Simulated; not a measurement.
## Single-point calculation, with input and output: C2H6Si

System: C2H6Si.
Method: RKS CCSD(T)-d3bjatm/def2-TZVP.

The geometry comes from this level: PBE0-D4/def2-TZVP.

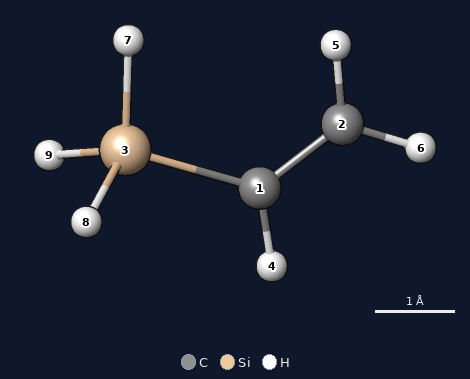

*The structure (ball-and-stick view, seen at a tilt; atoms are numbered from 1 in the order of the input).*

### Input
```yaml
crystal:
  periodic: [false, false, false]
  atoms:
    - {symbol: C, position_ang: [-0.382322, 0.126988, 0.609024]}
    - {symbol: C, position_ang: [0.532991, -0.461744, 1.373691]}
    - {symbol: Si, position_ang: [-0.219837, 0.276341, -1.237098]}
    - {symbol: H, position_ang: [-1.266731, 0.539263, 1.093002]}
    - {symbol: H, position_ang: [1.437341, -0.892892, 0.953240]}
    - {symbol: H, position_ang: [0.422704, -0.540679, 2.451781]}
    - {symbol: H, position_ang: [1.056721, -0.356065, -1.663005]}
    - {symbol: H, position_ang: [-0.225186, 1.704591, -1.655658]}
    - {symbol: H, position_ang: [-1.355681, -0.395791, -1.924988]}
basis:
  gaussian: {orbitals: def2-TZVP, fitting: {mean_field: def2-universal-jkfit}}
hamiltonian: {xc: {name: CCSD(T)}, dispersion: d3bjatm, pseudopotentials: {relativity: scalar}}
scf: {omitted_lower_state_checks: [starts]}
```

Run as:
```bash
dft run in.yaml --threads 2 --pin off --events-out ev --progress --plain --max-ram 4352MiB
```

### What the program printed
```
Error: YAML parse error: error: line 15 column 19: hamiltonian.xc: no functional is named "CCSD(T)"; the names, which are not case-sensitive, are SVWN5, SPW92, PBE, PBE0, PBEsol, revPBE, revPBE0, RPBE, rPW86-PBE, HSE06, wPBEh, LC-wPBE, HISS, HF, BLYP, B3LYP, B3LYP5, BHLYP, CAM-B3LYP, r2SCAN, r2SCANh, r2SCAN0, r2SCAN50, B97, wB97, wB97X, wB97X-V, B97M-V, wB97M-V, B2PLYP, B2GP-PLYP, PBE0-DH, PBE-QIDH
  --> <input>:15:19
   |
13 | basis:
14 |   gaussian: {orbitals: def2-TZVP, fitting: {mean_field: def2-universal-jkfit}}
15 | hamiltonian: {xc: {name: CCSD(T)}, dispersion: d3bjatm, pseudopotentials: {relativi…
   |                   ^ hamiltonian.xc: no functional is named "CCSD(T)"; the names, which are not case-sensitive, are SVWN5, SPW92, PBE, PBE0, PBEsol, revPBE, revPBE0, RPBE, rPW86-PBE, HSE06, wPBEh, LC-wPBE, HISS, HF, BLYP, B3LYP, B3LYP5, BHLYP, CAM-B3LYP, r2SCAN, r2SCANh, r2SCAN0, r2SCAN50, B97, wB97, wB97X, wB97X-V, B97M-V, wB97M-V, B2PLYP, B2GP-PLYP, PBE0-DH, PBE-QIDH
16 | scf: {omitted_lower_state_checks: [starts]}
   |
```

### What the run reported

```json
{"quantity": "outcome", "value": "refused by the program"}
{"quantity": "hardware", "value": "2 threads of AMD EPYC, 149 GiB of memory available, shared host"}
```

The input was spoiled on purpose: method. The program refused the input: “YAML parse error: error: line 15 column 19: hamiltonian.xc: no functional is named "CCSD(T)" …”

The run behind this (9 atoms in its input) lasted 0.05 s of wall time on 2 threads of AMD EPYC 9R45. The machine was shared with other jobs. The program was a development build.
